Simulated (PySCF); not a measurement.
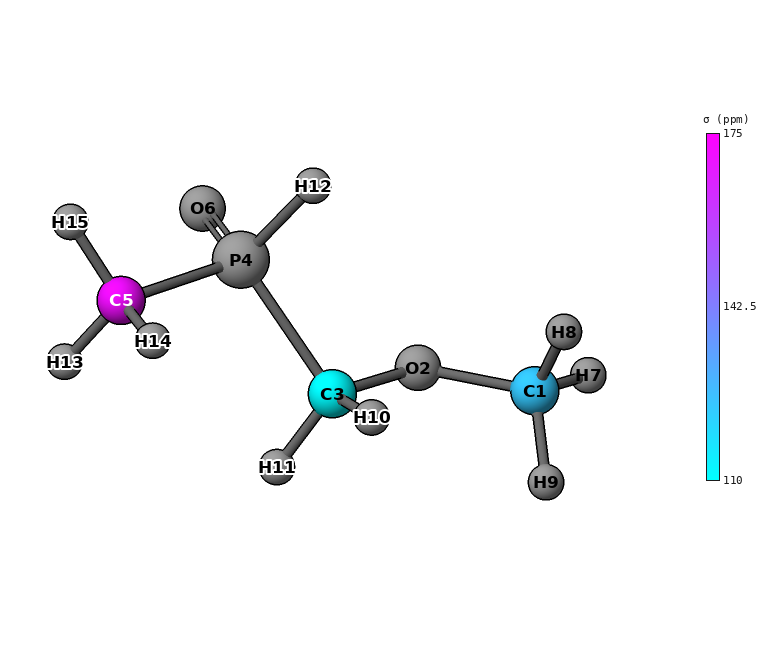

Atoms are coloured by their isotropic NMR shieldings (C only, the others grey). Geometry: an image of a reaction path computed with GFN2-xTB, not a minimum. Properties computed with GIAO PBE0/pcSseg-1 NMR shielding, non-relativistic, gas phase (PySCF 2.14.0).

List the isotropic NMR shieldings of the C atoms.

```tsv
atom	σ (ppm)
C1	123.9
C3	110.8
C5	171.4
```

The PBE0/pcSseg-1 NMR shielding run behind this (15 atoms in its input) needed 13 s of wall time on one thread of AMD EPYC 7R13, with a peak memory of 0.75 GiB. The host was shared with other jobs, which can slow a run.
